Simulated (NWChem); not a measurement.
## Single-point calculation, with input and output: BH₅S (part 1 of 2)

The run: single-point calculation of BH₅S. Method and program: MP2/STO-3G, RHF (NWChem 7.3.0).

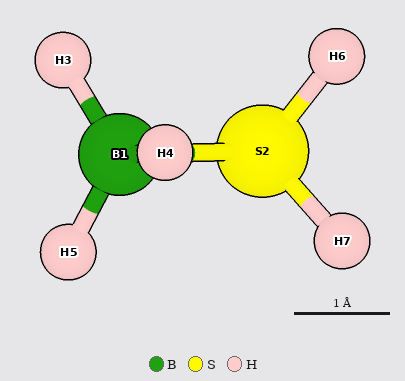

The structure (ball-and-stick view, seen at a tilt; atoms are numbered from 1 in the order of the input). Bond lengths as drawn: B–H 1.20 to 1.21 Å, B–S 1.98 Å and H–S 1.35 Å.

### The input
```
start bh5s
memory 2200 mb
charge 0
geometry units atomic noautosym nocenter noautoz
 B      3.03941660     4.62476454    -9.39838281
 S      1.37247029     1.90510850    -7.46080882
 H      4.84811127     5.02531089    -8.06629596
 H      1.53750007     6.31956541    -9.58852705
 H      3.54648681     3.50581991   -11.32121693
 H      0.36324316     3.11842605    -5.46588164
 H     -0.89102477     1.65657172    -8.59447441
 bqSi    -1.260636    -1.212278    -1.213393
 bqIn     1.569984     1.582816     1.588315
 bqH     -4.006030    -0.701296    -0.876077
 bqH     -0.816362    -3.936885    -0.653656
 bqH     -0.638727    -0.804097    -3.930630
 bqH      0.338450     3.896785     3.537567
 bqH      4.813321     1.175013     1.547875
end
basis spherical bse
 B library STO-3G
 S library STO-3G
 H library STO-3G
 bqSi library Si STO-3G
 bqIn library In STO-3G
 bqH library H STO-3G
end
scf
 thresh 1e-08
 maxiter 80
 noprint "final vectors analysis"
end
mp2
 freeze core 6
 tight
end
task mp2 energy
```

Machine: 1 thread of Intel Xeon (Sapphire Rapids), 16 GiB of memory available, shared host.

Launched with:
```bash
nwchem bh5s.nw > bh5s.out
```

### What the program printed
```
Northwest Computational Chemistry Package (NWChem) 7.3.0
             --------------------------------------------------------

           Job information
           ---------------

    nwchem branch   = 7.3.0
    use scalapack   = T
    input           = bh5s.nw
    prefix          = bh5s.
    data base       = ./bh5s.db
    status          = startup
    nproc           =        1

           Memory information
           ------------------

    heap     =     72089594 doubles =      550.0 Mbytes
    stack    =     72089599 doubles =      550.0 Mbytes
    global   =    144179200 doubles =     1100.0 Mbytes (distinct from heap & stack)
    total    =    288358393 doubles =     2200.0 Mbytes
    verify   = yes
    hardfail = no

           Directory information
           ---------------------

  0 permanent = .
  0 scratch   = .

                                NWChem Input Module
                                -------------------

                             Geometry "geometry" -> ""
                             -------------------------

 Output coordinates in a.u. (scale by  1.000000000 to convert to a.u.)

  No.       Tag          Charge          X              Y              Z
 ---- ---------------- ---------- -------------- -------------- --------------
    1 B                    5.0000     3.03941660     4.62476454    -9.39838281
    2 S                   16.0000     1.37247029     1.90510850    -7.46080882
    3 H                    1.0000     4.84811127     5.02531089    -8.06629596
    4 H                    1.0000     1.53750007     6.31956541    -9.58852705
    5 H                    1.0000     3.54648681     3.50581991   -11.32121693
    6 H                    1.0000     0.36324316     3.11842605    -5.46588164
    7 H                    1.0000    -0.89102477     1.65657172    -8.59447441
    8 bqSi                 0.0000    -1.26063600    -1.21227800    -1.21339300
    9 bqIn                 0.0000     1.56998400     1.58281600     1.58831500
   10 bqH                  0.0000    -4.00603000    -0.70129600    -0.87607700
   11 bqH                  0.0000    -0.81636200    -3.93688500    -0.65365600
   12 bqH                  0.0000    -0.63872700    -0.80409700    -3.93063000
   13 bqH                  0.0000     0.33845000     3.89678500     3.53756700
   14 bqH                  0.0000     4.81332100     1.17501300     1.54787500

      Atomic Mass
      -----------

      B                 11.009310
      S                 31.972070
      H                  1.007825

 Effective nuclear repulsion energy (a.u.)      54.7451901643

            Nuclear Dipole moment (a.u.)
            ----------------------------
        X                 Y               Z
 ---------------- ---------------- ----------------
    46.5609241800    73.2312526800  -209.4012511600

            XYZ format geometry
            -------------------
    14
 geometry
 B                     1.60839011     2.44732018    -4.97341036
 S                     0.72628005     1.00814008    -3.94809029
 H                     2.56551018     2.65928019    -4.26850031
 H                     0.81361006     3.34417024    -5.07403037
 H                     1.87672013     1.85520014    -5.99093043
 H                     0.19222002     1.65020012    -2.89242021
 H                    -0.47151004     0.87662007    -4.54800032
 bqSi                 -0.66709989    -0.64150994    -0.64209997
 bqIn                  0.83079981     0.83759022     0.84050016
 bqH                  -2.11989993    -0.37110989    -0.46360002
 bqH                  -0.43200020    -2.08330997    -0.34589988
 bqH                  -0.33799980    -0.42550984    -2.07999997
 bqH                   0.17910004     2.06208997     1.87199997
 bqH                   2.54709997     0.62179015     0.81910023

 ==============================================================================
                                internuclear distances
 ------------------------------------------------------------------------------
       center one      |      center two      | atomic units |       a.u.
 ------------------------------------------------------------------------------
    2 S                |   1 B                |     3.73222  |     3.73222
    3 H                |   1 B                |     2.28173  |     2.28173
    4 H                |   1 B                |     2.27250  |     2.27250
    5 H                |   1 B                |     2.28176  |     2.28176
    6 H                |   2 S                |     2.54370  |     2.54370
    7 H                |   2 S                |     2.54369  |     2.54369
    9 bqIn             |   8 bqSi             |     4.86565  |     4.86565
   10 bqH              |   8 bqSi             |     2.81284  |     2.81284
   10 bqH              |   9 bqIn             |     6.51017  |     6.51017
   11 bqH              |   8 bqSi             |     2.81677  |     2.81677
   11 bqH              |   9 bqIn             |     6.41780  |     6.41780
   11 bqH              |  10 bqH              |     4.54890  |     4.54890
   12 bqH              |   2 S                |     4.88333  |     4.88333
   12 bqH              |   6 H                |     4.32980  |     4.32980
   12 bqH              |   8 bqSi             |     2.81723  |     2.81723
   12 bqH              |   9 bqIn             |     6.40582  |     6.40582
   12 bqH              |  10 bqH              |     4.54748  |     4.54748
   12 bqH              |  11 bqH              |     4.53701  |     4.53701
   13 bqH              |   8 bqSi             |     7.15760  |     7.15760
   13 bqH              |   9 bqIn             |     3.26661  |     3.26661
   13 bqH              |  10 bqH              |     7.71344  |     7.71344
   14 bqH              |   8 bqSi             |     7.08638  |     7.08638
   14 bqH              |   9 bqIn             |     3.26912  |     3.26912
   14 bqH              |  11 bqH              |     7.91654  |     7.91654
   14 bqH              |  12 bqH              |     7.97845  |     7.97845
   14 bqH              |  13 bqH              |     5.60280  |     5.60280
 ------------------------------------------------------------------------------
                         number of included internuclear distances:         26
 ==============================================================================

 ==============================================================================
                                 internuclear angles
 ------------------------------------------------------------------------------
        center 1       |       center 2       |       center 3       |  degrees
 ------------------------------------------------------------------------------
    2 S                |   1 B                |   3 H                |   100.30
    2 S                |   1 B                |   4 H                |   106.96
    2 S                |   1 B                |   5 H                |   100.33
    3 H                |   1 B                |   4 H                |   116.22
    3 H                |   1 B                |   5 H                |   113.70
    4 H                |   1 B                |   5 H                |   116.24
    1 B                |   2 S                |   6 H                |   103.70
    1 B                |   2 S                |   7 H                |   103.73
    1 B                |   2 S                |  12 bqH              |   164.48
    6 H                |   2 S                |   7 H                |    92.47
    2 S                |   6 H                |  12 bqH              |    86.43
    7 H                |   2 S                |  12 bqH              |    84.35
    2 S                |   6 H                |  12 bqH              |    86.43
    9 bqIn             |   8 bqSi             |  10 bqH              |   113.23
    9 bqIn             |   8 bqSi             |  11 bqH              |   110.46
    9 bqIn             |   8 bqSi             |  12 bqH              |   110.10
    8 bqSi             |   9 bqIn             |  13 bqH              |   122.09
    8 bqSi             |   9 bqIn             |  14 bqH              |   119.89
   10 bqH              |   8 bqSi             |  11 bqH              |   107.81
   10 bqH              |   8 bqSi             |  12 bqH              |   107.75
   10 bqH              |   8 bqSi             |  13 bqH              |    90.50
   10 bqH              |   8 bqSi             |  14 bqH              |   136.77
   11 bqH              |   8 bqSi             |  12 bqH              |   107.28
   11 bqH              |   8 bqSi             |  13 bqH              |   121.55
   11 bqH              |   8 bqSi             |  14 bqH              |    96.50
   12 bqH              |   8 bqSi             |  13 bqH              |   119.17
   12 bqH              |   8 bqSi             |  14 bqH              |    97.92
    8 bqSi             |  14 bqH              |  13 bqH              |    67.51
    9 bqIn             |   8 bqSi             |  10 bqH              |   113.23
    9 bqIn             |   8 bqSi             |  11 bqH              |   110.46
    9 bqIn             |   8 bqSi             |  12 bqH              |   110.10
    8 bqSi             |   9 bqIn             |  13 bqH              |   122.09
    8 bqSi             |   9 bqIn             |  14 bqH              |   119.89
    9 bqIn             |  11 bqH              |  10 bqH              |    70.49
    9 bqIn             |  12 bqH              |  10 bqH              |    70.62
   10 bqH              |   9 bqIn             |  13 bqH              |    98.71
   10 bqH              |   9 bqIn             |  14 bqH              |   143.25
    9 bqIn             |  12 bqH              |  11 bqH              |    69.42
   11 bqH              |   9 bqIn             |  13 bqH              |   132.65
   11 bqH              |   9 bqIn             |  14 bqH              |   104.91
   12 bqH              |   9 bqIn             |  13 bqH              |   130.40
   12 bqH              |   9 bqIn             |  14 bqH              |   106.56
   13 bqH              |   9 bqIn             |  14 bqH              |   118.02
   10 bqH              |   8 bqSi             |   9 bqIn             |   113.23
   10 bqH              |   8 bqSi             |  11 bqH              |   107.81
   10 bqH              |   8 bqSi             |  12 bqH              |   107.75
   10 bqH              |   8 bqSi             |  13 bqH              |    90.50
   10 bqH              |  11 bqH              |   9 bqIn             |    70.49
   10 bqH              |  12 bqH              |   9 bqIn             |    70.62
   10 bqH              |   9 bqIn             |  13 bqH              |    98.71
   10 bqH              |  12 bqH              |  11 bqH              |    60.10
   11 bqH              |  10 bqH              |  13 bqH              |    90.06
   12 bqH              |  10 bqH              |  13 bqH              |    88.90
   11 bqH              |   8 bqSi             |   9 bqIn             |   110.46
   11 bqH              |   8 bqSi             |  10 bqH              |   107.81
```

The NWChem run behind this (7 atoms in its input) needed 6.9 s of wall time on one thread of Intel Xeon Platinum 8488C (Sapphire Rapids). The machine was shared with other jobs.
